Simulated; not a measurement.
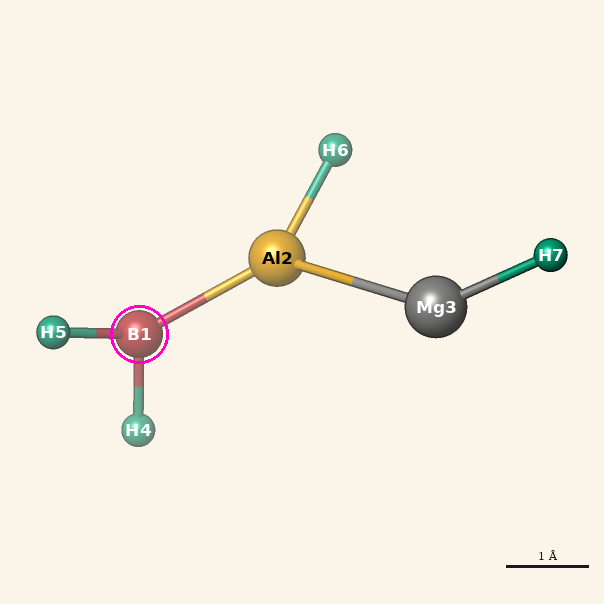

(Drawn from a calculation with the program.)

Orthographic view. Depth is shown by fading: the farther an atom, the more it takes the colour of the background. Geometry: atoms displaced at random (about 0.05 Å) from a stationary point of GFN2-xTB.

Name the neighbours of the circled atom.

The circled atom is B1; it is bonded to Al2, H4, H5.

Of Al2 and Mg3, which is nearer the viewer?

Mg3; the bond to Al2 points away from the viewer, so it looks shorter than its 2.67 Å.

What is the shortest path along bonds from the circled atom to H7?

B1–Al2–Mg3–H7, 3 bonds; through space the two are 5.75 Å apart.

Which atom is nearest the viewer?

H7, 1.8 Å in front of the mean position.

Run time: the CCSD(T)/def2-TZVPP run behind this (7 atoms in its input) took 37 s on 4 threads (processor not recorded). The program was a development build.
